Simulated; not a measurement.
# Simulated STM of H-type CrOS, 2 layers, 3R stacking, part 3 of 3

Aim: Tersoff-Hamann images and vacuum spectra of H-type CrOS, 2 layers, 3R stacking.

Plane-wave DFT, r2SCAN-D4, built-in PAW (the session's first sound run).

So far. Step 2 (Relaxation): The lattice constant a goes from 2.842 to 2.815 Å. Step 3 (Band densities for the images): Over the biases and setpoints the corrugation runs from 0.020 to 0.47 Å.

### 4. Varying the input

Level of this step: plane-wave DFT, r2SCAN-D4, built-in PAW; Tersoff-Hamann images.

A run with a changed input: it repeats the earlier run that gave the images with kpoints.mp_grid.grid from [24, 24, 1] to [6, 6, 1]; its output block differs too.

File input.yaml:

```yaml
crystal:
  lattice:
    - [2.8149942965, 0.0, 0.0]
    - [-1.4074971482, 2.4378565723, 0.0]
    - [0.0, 0.0, 25.0119665877]
  atoms:
    - { symbol: S, position: [0.3333333333, 0.6666666667, 0.3398373323] }
    - { symbol: Cr, position: [0.0, 0.0, 0.4014565917] }
    - { symbol: O, position: [0.3333333333, 0.6666666667, 0.4438818302] }
    - { symbol: S, position: [0.6666666667, 0.3333333333, 0.5564102201] }
    - { symbol: Cr, position: [0.3333333333, 0.6666666667, 0.6183889473] }
    - { symbol: O, position: [0.6666666667, 0.3333333333, 0.6601626677] }
kpoints:
  mp_grid: { grid: [6, 6, 1] }
hamiltonian:
  xc: r2scan
  dispersion: d4
scf:
  occupations: { method: fermi_dirac, width: 0.05 }
  convergence: { dr2_threshold: 1.0e-09 }
  n_extra_bands: 13
efield:
  axis: 3
  dipole_correction: true
  ramp_position: 0.97
  ramp_width: 0.06
output:
  band_densities: [{ e_range: [-2.0, 0] }, { e_range: [0, 2.0] }]
  write_potential: true
  write_density: true
  volumetric_format: npy
```

Started as:

```bash
> dft run input.yaml --threads 2 --pin off --max-ram 3072MiB --backend cpu --events-out ev --progress --plain --runs-dir out
```

Numbers of over 12 decimals in the logs are rounded to 6 here.

The program printed:

```text
[...]
Crystal: 6 atoms, lattice volume = 171.646 Å³
Basis set: ecut = 500 eV, 4303 PW (Γ), exchange–correlation on 96×96×768 points (64 copies of the dense FFT grid, shifted against one another)
Bands: 39, of which v1, the nominal top of the filled ones, is band 26 counted from 1 (25 counted from 0)
Symmetry: 6 space group operations
[...]
k-points: 7 of 36 (time reversal used)
[...]
SCF iter   1: F=—  HF=-9715.927151 eV  |F-HF|=—  |Δ(HF+E_count)|=         —  Δρ=1.62e-2  dr2=6.04e-1  dr2_τ=1.95e-1  ethr=1.77e-3  p=-0.085 e·Å  D=-8.97e-2 V/Å  ΔV_dip=2.24 eV  dr2_dipole=4.01e-2  V_vac-E_F(+/−)=6.55/4.30 eV  ⟨swp⟩=9.9  Hψ=1599  notcnv=0  defer=9
[...]
SCF iter  18: F=-9715.995693 eV  HF=-9715.995693 eV  |F-HF|=3.60e-10  |Δ(HF+E_count)|=  9.09e-11  Δρ=2.61e-7  dr2=3.10e-10  dr2_τ=5.18e-12  ethr=1.00e-12  p=-0.110 e·Å  D=-1.16e-1 V/Å  ΔV_dip=2.91 eV  dr2_dipole=2.10e-11  V_vac-E_F(+/−)=7.40/4.49 eV  ⟨swp⟩=4.7  Hψ=474  notcnv=0
SCF 1 converged in 18 iterations: F = -9715.995693 eV  dr2 = 3.10e-10
[...]
SCF converged after 18 iterations
[...]
Free energy (F): -9715.995693 eV
[...]
Internal energy: -9715.989709 eV  (E = F + TS)
E sigma→0 (E₀):  -9715.992701 eV
Entropy (-TS):   -0.005983 eV (-0.997 meV/atom)
Fermi energy:    1.366671 eV
Dipole field:    D = -0.116348 V/Å  (p = -0.110365 e·Å, saw-weighted, corrected)
Work function:   Φ+ = 7.3962 eV   Φ− = 4.4861 eV
[...]
--- Band table (eV; the first three rows and the last of 7) ---
  k-point 0: bands = [... 22 lower, -0.3163, -0.3163, 1.1064, 1.6657, 2.7521, 2.7521, 3.3331, 3.3331, ... 9 higher]
  k-point 1: bands = [... 22 lower, -1.0216, -0.6272, 0.6016, 1.1801, 2.5114, 2.7240, 2.9327, 3.1052, ... 9 higher]
  k-point 2: bands = [... 22 lower, -1.2420, -0.7222, -0.1885, 0.3804, 1.9559, 2.1564, 2.4964, 2.6945, ... 9 higher]
  k-point 6: bands = [... 22 lower, -1.8488, -1.1959, 0.0354, 0.5346, 1.3531, 1.8257, 2.7941, 2.9551, ... 9 higher]
--- Band densities, each state counted as filled ---
  window                                       electrons  max residual (eV)  cut levels
  e_range: [-2, 0]                              4.666667             3.7e-6           0
  e_range: [0, 2]                               9.722222             2.6e-4           0
```

Wall time 4.7 s (2 threads of AMD EPYC 9R45, shared host); peak memory 0.78 GiB; 9.1 s of CPU time.

```
                                    quantity  this run  earlier run  difference
              work function, upper face (eV)     7.396        7.252        0.14
              work function, lower face (eV)     4.486        4.433       0.053
               dipole along the normal (e·Å)   -0.1104      -0.1069     -0.0034
                decay constant at -2 V (Å⁻¹)     1.533        1.517       0.016
corrugation at -2 V, setpoint from 2.5 Å (Å)    0.4149       0.4045       0.010
                decay constant at +2 V (Å⁻¹)     1.367        1.321       0.046
corrugation at +2 V, setpoint from 2.5 Å (Å)    0.2173       0.1406       0.077
```

What moves beyond 0.01 in its unit (for the dipole 0.5 % and 5e-5 e·Å, for corrugations under 0.1 Å a tenth of their size): work function, upper face (+0.144 eV), corrugation at +2 V, setpoint from 2.5 Å (+0.0767 Å), dipole along the normal (-0.00343 e·Å), work function, lower face (+0.0532 eV) and decay constant at +2 V (+0.046 Å⁻¹), among others.

The change shows in the results, which are not taken further.

### 5. The same run with other settings: scf.lower_state_search = "standard"

Another changed input: it repeats the earlier run that gave the images with scf.lower_state_search to standard; its output block differs too.

Edit input.yaml of step 4 so:

```diff
@@ -13,3 +13,3 @@
 kpoints:
-  mp_grid: { grid: [6, 6, 1] }
+  mp_grid: { grid: [24, 24, 1] }
 hamiltonian:
@@ -21,2 +21,3 @@
   n_extra_bands: 13
+  lower_state_search: standard
 efield:
```

The program printed:

```text
[...]
Crystal: 6 atoms, lattice volume = 171.646 Å³
Basis set: ecut = 500 eV, 4303 PW (Γ), exchange–correlation on 96×96×768 points (64 copies of the dense FFT grid, shifted against one another)
Bands: 39, of which v1, the nominal top of the filled ones, is band 26 counted from 1 (25 counted from 0)
Symmetry: 6 space group operations
[...]
k-points: 61 of 576 (time reversal used)
[...]
SCF iter   1: F=-9715.394766 eV  HF=-9715.925846 eV  |F-HF|=5.31e-1  |Δ(HF+E_count)|=         —  Δρ=1.64e-2  dr2=6.43e-1  dr2_τ=1.97e-1  ethr=1.77e-3  p=-0.085 e·Å  D=-8.97e-2 V/Å  ΔV_dip=2.24 eV  dr2_dipole=4.98e-2  V_vac-E_F(+/−)=6.55/4.31 eV  ⟨swp⟩=10.3  Hψ=14792  notcnv=0  defer=81
[...]
SCF iter  19: F=-9715.991402 eV  HF=-9715.991402 eV  |F-HF|=5.64e-11  |Δ(HF+E_count)|=  4.58e-10  Δρ=1.22e-7  dr2=6.30e-11  dr2_τ=1.88e-12  ethr=1.00e-12  p=-0.107 e·Å  D=-1.13e-1 V/Å  ΔV_dip=2.82 eV  dr2_dipole=1.61e-12  V_vac-E_F(+/−)=7.25/4.43 eV  ⟨swp⟩=4.5  Hψ=6842  notcnv=0
SCF 1 converged in 19 iterations: F = -9715.991402 eV  dr2 = 6.30e-11
[...]
SCF converged after 19 iterations
[...]
Free energy (F): -9715.991402 eV
[...]
Internal energy: -9715.982461 eV  (E = F + TS)
E sigma→0 (E₀):  -9715.986931 eV
Entropy (-TS):   -0.008941 eV (-1.490 meV/atom)
Fermi energy:    1.465995 eV
Dipole field:    D = -0.112730 V/Å  (p = -0.106933 e·Å, saw-weighted, corrected)
Work function:   Φ+ = 7.2524 eV   Φ− = 4.4328 eV
[...]
--- Band table (eV; the first three rows and the last of 61) ---
  k-point 0: bands = [... 22 lower, -0.3594, -0.3594, 1.1430, 1.6244, 2.7963, 2.7963, 3.2890, 3.2890, ... 9 higher]
  k-point 1: bands = [... 22 lower, -0.4105, -0.3868, 1.1153, 1.5943, 2.7864, 2.8073, 3.2731, 3.3008, ... 9 higher]
  k-point 2: bands = [... 22 lower, -0.5631, -0.4615, 1.0256, 1.5024, 2.7626, 2.8282, 3.2341, 3.3238, ... 9 higher]
  k-point 60: bands = [... 22 lower, -1.8082, -1.2369, 0.0824, 0.4926, 1.3980, 1.7840, 2.8379, 3.0017, ... 9 higher]
--- Band densities, each state counted as filled ---
  window                                       electrons  max residual (eV)  cut levels
  e_range: [-2, 0]                              4.135417             2.5e-6           0
  e_range: [0, 2]                              10.010417             4.3e-4           0
```

Elapsed: 28 s, on 2 threads; peak memory 1.2 GiB.

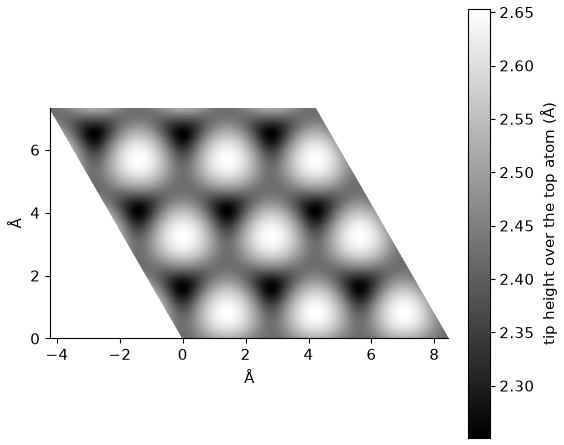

Tip height over the top atom over a1 and a2. Constant current at the density 4.095e-05 e/Å^3, sample bias -2 V. The cell is repeated, with its origin at the lower left corner.

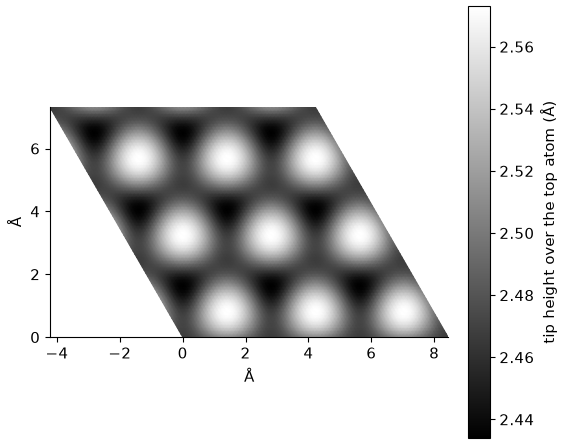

Tip height over the top atom over a1 and a2. Constant current at the density 9.863e-05 e/Å^3, sample bias +2 V. The cell is repeated, with its origin at the lower left corner.

```
                                    quantity  this run  earlier run  difference
              work function, upper face (eV)     7.252        7.252      8.5e-8
              work function, lower face (eV)     4.433        4.433     -9.3e-8
               dipole along the normal (e·Å)   -0.1069      -0.1069     -6.8e-9
                decay constant at -2 V (Å⁻¹)     1.517        1.517     -2.7e-8
corrugation at -2 V, setpoint from 2.5 Å (Å)    0.4045       0.4045     -6.2e-9
                decay constant at +2 V (Å⁻¹)     1.321        1.321     -7.8e-6
corrugation at +2 V, setpoint from 2.5 Å (Å)    0.1406       0.1406      5.0e-6
```

Nothing in the table moves by 0.01 in its unit (for the dipole 0.5 % and 5e-5 e·Å).

### 6. Outcome

- work function: 7.25 eV
- filled states, sample bias -1.2 V, setpoint the mean density at 2.5 Å: corrugation 0.40 Å, highest over O
- filled states, sample bias -1.2 V, setpoint the mean density at 4 Å: corrugation 0.088 Å, highest over O
- filled states, sample bias -2 V, setpoint the mean density at 2.5 Å: corrugation 0.40 Å, highest over O
- filled states, sample bias -2 V, setpoint the mean density at 4 Å: corrugation 0.088 Å, highest over O
- filled states, sample bias -2.8 V, setpoint the mean density at 2.5 Å: corrugation 0.47 Å, highest over O
- filled states, sample bias -2.8 V, setpoint the mean density at 4 Å: corrugation 0.12 Å, highest over O
- empty states, sample bias +1.2 V, setpoint the mean density at 2.5 Å: corrugation 0.28 Å, highest over O
- empty states, sample bias +1.2 V, setpoint the mean density at 4 Å: corrugation 0.058 Å, highest over O
- empty states, sample bias +2 V, setpoint the mean density at 2.5 Å: corrugation 0.14 Å, highest over O
- empty states, sample bias +2 V, setpoint the mean density at 4 Å: corrugation 0.020 Å, highest over O
- empty states, sample bias +2.8 V, setpoint the mean density at 2.5 Å: corrugation 0.14 Å, highest over O
- empty states, sample bias +2.8 V, setpoint the mean density at 4 Å: corrugation 0.027 Å, highest over O

What this shows: The bright spots lie over O in the filled states and over O in the empty states, with corrugations from 0.020 to 0.47 Å. Between 3 and 5 Å the density falls as exp(−2κz) with κ from 1.32 to 1.59 Å⁻¹, so the current drops by a factor of 14 to 24 per ångström. The Tersoff-Hamann model takes an s-wave tip and leaves out forces between tip and sample. Images nearer than 3 Å are at the edge of what it can describe. The main runs have no spin polarisation; a magnetic state could lie lower and would change these results.

[Logs are printed without paths, hosts, clocks, repeated set-up lines and the standing remarks that a program may print on its own settings, such as how far it seeks lower states.]

[Hosts, paths, dates, database ids (printed as entryN), source tags and the programs' standing remarks are cut or masked in the printed files.]
